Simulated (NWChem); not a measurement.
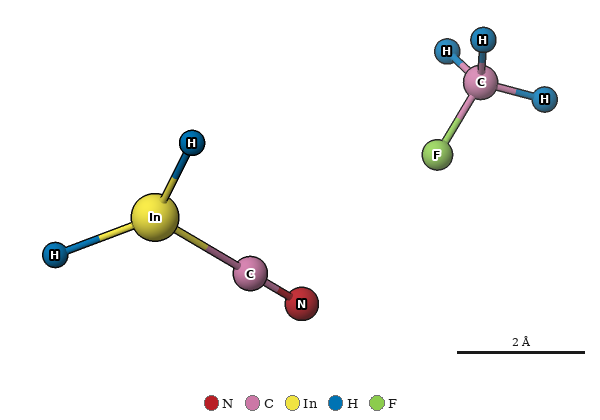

*The structure as given in the input (ball-and-stick view, seen at a tilt). Sticks mark near contacts.*

Bond lengths as drawn: C–F 1.38 Å, C–H 1.09 Å, C–In 2.14 Å, C–N 1.15 Å and H–In 1.70 Å.

## C2H5FInN: single-point calculation

System: C2H5FInN.
Method: wB97X-D3/3-21G, RKS, dispersion own D3(0) (NWChem 7.3.0).

The input
```
start work
title "C2H5FInN"
memory 2200 mb

geometry units bohr noautosym nocenter noautoz
  N    0.25492405  -3.58632224   3.02409092
  C    0.13643823  -1.92128455   1.61983544
  In  -0.08239206   1.16029184  -0.97834901
  H   -1.95170914   0.60603517  -3.54062866
  H    1.64273892   3.74127978  -0.12494869
  C    9.53274233  -6.54285545   4.91925946
  F    6.96683441  -6.56466289   4.49448682
  H   10.48062896  -7.53450813   3.37694058
  H    9.92860216  -7.49042082   6.71003952
  H   10.18658757  -4.58664876   5.00176490
end

basis spherical bse
  * library 3-21G
end

dft
  xc wb97x-d3
  grid fine
  convergence energy 1e-08
  iterations 100
  mulliken
  print low
end

task dft energy
```

Run on 1 thread of Intel Xeon (Sapphire Rapids), 16 GiB of memory available, shared host.

Launched with:
```bash
nwchem work.nw > work.out
```

What the program printed
```
Northwest Computational Chemistry Package (NWChem) 7.3.0
             --------------------------------------------------------

           Job information
           ---------------

    nwchem branch   = 7.3.0
    use scalapack   = T
    input           = work.nw
    prefix          = work.
    data base       = ./work.db
    status          = startup
    nproc           =        1

           Memory information
           ------------------

    heap     =     72089598 doubles =      550.0 Mbytes
    stack    =     72089595 doubles =      550.0 Mbytes
    global   =    144179200 doubles =     1100.0 Mbytes (distinct from heap & stack)
    total    =    288358393 doubles =     2200.0 Mbytes
    verify   = yes
    hardfail = no

           Directory information
           ---------------------

  0 permanent = .
  0 scratch   = .

                                NWChem Input Module
                                -------------------

                                     C2H5FInN
                                     --------

                             Geometry "geometry" -> ""
                             -------------------------

 Output coordinates in a.u. (scale by  1.000000000 to convert to a.u.)

  No.       Tag          Charge          X              Y              Z
 ---- ---------------- ---------- -------------- -------------- --------------
    1 N                    7.0000     0.25492405    -3.58632224     3.02409092
    2 C                    6.0000     0.13643823    -1.92128455     1.61983544
    3 In                  49.0000    -0.08239206     1.16029184    -0.97834901
    4 H                    1.0000    -1.95170914     0.60603517    -3.54062866
    5 H                    1.0000     1.64273892     3.74127978    -0.12494869
    6 C                    6.0000     9.53274233    -6.54285545     4.91925946
    7 F                    9.0000     6.96683441    -6.56466289     4.49448682
    8 H                    1.0000    10.48062896    -7.53450813     3.37694058
    9 H                    1.0000     9.92860216    -7.49042082     6.71003952
   10 H                    1.0000    10.18658757    -4.58664876     5.00176490

      Atomic Mass
      -----------

      N                 14.003070
      C                 12.000000
      In               114.904100
      H                  1.007825
      F                 18.998400

 Effective nuclear repulsion energy (a.u.)     316.3737606147

            Nuclear Dipole moment (a.u.)
            ----------------------------
        X                 Y               Z
 ---------------- ---------------- ----------------
   148.7506989300   -93.3810242900    64.3376533800

            XYZ format geometry
            -------------------
    10
 geometry
 N                     0.13490001    -1.89780014     1.60028011
 C                     0.07220001    -1.01670007     0.85718006
 In                   -0.04360000     0.61400004    -0.51772004
 H                    -1.03280007     0.32070002    -1.87362013
 H                     0.86930006     1.97980014    -0.06612000
 C                     5.04451036    -3.46233025     2.60316019
 F                     3.68669027    -3.47387025     2.37838017
 H                     5.54611040    -3.98709028     1.78700013
 H                     5.25399038    -3.96376028     3.55080025
 H                     5.39051039    -2.42715017     2.64682019

 ==============================================================================
                                internuclear distances
 ------------------------------------------------------------------------------
       center one      |      center two      | atomic units |       a.u.
 ------------------------------------------------------------------------------
    2 C                |   1 N                |     2.18136  |     2.18136
    3 In               |   2 C                |     4.03665  |     4.03665
    4 H                |   3 In               |     3.21976  |     3.21976
    5 H                |   3 In               |     3.21961  |     3.21961
    7 F                |   6 C                |     2.60092  |     2.60092
    8 H                |   6 C                |     2.06412  |     2.06412
    9 H                |   6 C                |     2.06433  |     2.06433
   10 H                |   6 C                |     2.06423  |     2.06423
 ------------------------------------------------------------------------------
                         number of included internuclear distances:          8
 ==============================================================================

 ==============================================================================
                                 internuclear angles
 ------------------------------------------------------------------------------
        center 1       |       center 2       |       center 3       |  degrees
 ------------------------------------------------------------------------------
    1 N                |   2 C                |   3 In               |   179.99
    2 C                |   3 In               |   4 H                |   114.35
    2 C                |   3 In               |   5 H                |   114.35
    4 H                |   3 In               |   5 H                |   131.30
    7 F                |   6 C                |   8 H                |   109.09
    7 F                |   6 C                |   9 H                |   109.09
    7 F                |   6 C                |  10 H                |   109.08
    8 H                |   6 C                |   9 H                |   109.85
    8 H                |   6 C                |  10 H                |   109.86
    9 H                |   6 C                |  10 H                |   109.85
 ------------------------------------------------------------------------------
                            number of included internuclear angles:         10
 ==============================================================================

 Summary of "ao basis" -> "" (spherical)
 ------------------------------------------------------------------------------
       Tag                 Description            Shells   Functions and Types
 ---------------- ------------------------------  ------  ---------------------
 *                           3-21G                    on all atoms

                                 NWChem DFT Module
                                 -----------------

                                     C2H5FInN

                      Basis "ao basis" -> "ao basis" (spherical)
                      -----
  [basis functions not shown]

 Summary of "ao basis" -> "ao basis" (spherical)
 ------------------------------------------------------------------------------
       Tag                 Description            Shells   Functions and Types
 ---------------- ------------------------------  ------  ---------------------
 N                           3-21G                   5        9   3s2p
 C                           3-21G                   5        9   3s2p
 In                          3-21G                  13       31   6s5p2d
 H                           3-21G                   2        2   2s
 F                           3-21G                   5        9   3s2p

  int_init: cando_txs set to always be  F
  Caching 1-el integrals
   Time after variat. SCF:      0.3

     ---------------------------------------------
      Total Density - Mulliken Population Analysis
     ---------------------------------------------

    Atom       Charge   Shell Charges
 -----------   ------   -------------------------------------------------------
    1 N    7     7.83   1.99  0.45  1.80  1.51  2.07
    2 C    6     5.76   1.99  0.47  1.34  0.94  1.02
    3 In  49    48.04   2.00  2.00  6.00  2.00  6.00  2.00  5.93  0.70  0.72  0.42  0.32 10.00  9.97
    4 H    1     1.18   0.38  0.80
    5 H    1     1.18   0.38  0.80
    6 C    6     6.06   1.99  0.40  1.36  1.02  1.28
    7 F    9     9.50   1.98  0.45  2.57  1.51  2.99
    8 H    1     0.81   0.44  0.37
    9 H    1     0.81   0.44  0.37
   10 H    1     0.81   0.44  0.37
   Time prior to 1st pass:      0.3

           Memory utilization after 1st SCF pass:
           Heap Space remaining (MW):       35.42            35423510
          Stack Space remaining (MW):       72.09            72088908

   convergence    iter        energy       DeltaE   RMS-Dens  Diis-err    time
 ---------------- ----- ----------------- --------- --------- ---------  ------
 d= 0,ls=0.0,diis     1  -5949.6554398391 -6.27D+03  1.39D-02  8.67D-01     2.3
 d= 0,ls=0.0,diis     2  -5949.6600169009 -4.58D-03  6.82D-03  1.05D+00     4.0
 d= 0,ls=0.0,diis     3  -5949.7601568015 -1.00D-01  1.61D-03  4.52D-02     6.0
 d= 0,ls=0.0,diis     4  -5949.7642139230 -4.06D-03  5.84D-04  9.75D-03     8.1
 d= 0,ls=0.0,diis     5  -5949.7651004435 -8.87D-04  1.68D-04  1.24D-04    10.3
  Resetting Diis
 d= 0,ls=0.0,diis     6  -5949.7651192644 -1.88D-05  6.35D-05  1.45D-05    12.4
 d= 0,ls=0.0,diis     7  -5949.7651217677 -2.50D-06  1.41D-05  4.96D-07    14.4
 d= 0,ls=0.0,diis     8  -5949.7651217811 -1.34D-08  5.47D-06  7.96D-07    16.5
 d= 0,ls=0.0,diis     9  -5949.7651218648 -8.37D-08  2.45D-06  2.40D-08    18.5
 d= 0,ls=0.0,diis    10  -5949.7651218702 -5.35D-09  1.06D-06  2.52D-09    20.6

         Total DFT energy =    -5949.765121870179
      One electron energy =    -8841.358999210493
           Coulomb energy =     2761.443905448785
    Exchange-Corr. energy =     -186.222893218001
 Nuclear repulsion energy =      316.373760614740

    Dispersion correction =       -0.000895505209

 Numeric. integr. density =       82.000202101520

     Total iterative time =     20.2s

     ---------------------------------------------
      Total Density - Mulliken Population Analysis
     ---------------------------------------------

    Atom       Charge   Shell Charges
 -----------   ------   -------------------------------------------------------
    1 N    7     7.40   1.99  0.43  1.71  1.53  1.75
    2 C    6     6.08   1.99  0.42  1.58  0.84  1.25
    3 In  49    48.25   2.00  2.00  6.00  2.00  5.99  2.00  5.94  0.80  1.04  0.27  0.26  9.99  9.96
    4 H    1     1.13   0.39  0.74
    5 H    1     1.14   0.39  0.74
    6 C    6     6.26   1.98  0.39  1.63  1.01  1.26
    7 F    9     9.32   1.98  0.44  2.49  1.55  2.86
    8 H    1     0.81   0.49  0.32
    9 H    1     0.80   0.49  0.32
   10 H    1     0.81   0.49  0.32

     -------------------------------------------
      Total Density - Lowdin Population Analysis
     -------------------------------------------

    Atom       Charge   Shell Charges
 -----------   ------   -------------------------------------------------------
    1 N    7     7.02   1.98  0.56  1.65  0.93  1.90
    2 C    6     6.31   1.98  0.47  1.52  0.70  1.64
    3 In  49    48.49   2.00  2.00  6.00  1.99  5.98  1.98  5.76  0.66  1.17  0.44  0.58  9.99  9.94
    4 H    1     1.09   0.41  0.68
    5 H    1     1.09   0.41  0.68
    6 C    6     6.06   1.97  0.43  1.52  0.60  1.53
    7 F    9     9.17   1.98  0.61  2.48  1.20  2.90
    8 H    1     0.92   0.48  0.44
    9 H    1     0.92   0.48  0.44
   10 H    1     0.92   0.48  0.44

 Task  times  cpu:       20.6s     wall:       20.6s
 Total times  cpu:       20.6s     wall:       20.6s
```

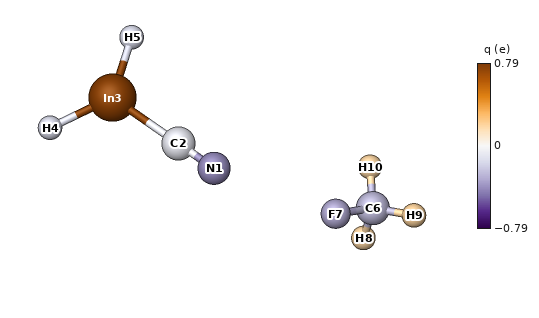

*Mulliken charges, as the colour of each atom (ball-and-stick view, seen at a tilt; atoms are numbered from 1 in the order of the input).*

By element: N −0.40, C −0.26 to −0.08, In +0.75, H −0.14 to +0.20 and F −0.32 e.

Results in brief

```json
{"quantity": "outcome", "value": "converged"}
{"quantity": "total energy", "value": "−5949.765122 hartree"}
{"quantity": "dispersion energy", "value": "−0.000896 hartree"}
{"quantity": "wall time", "value": "21 s"}
{"quantity": "peak memory", "value": "0.12 GiB"}
```
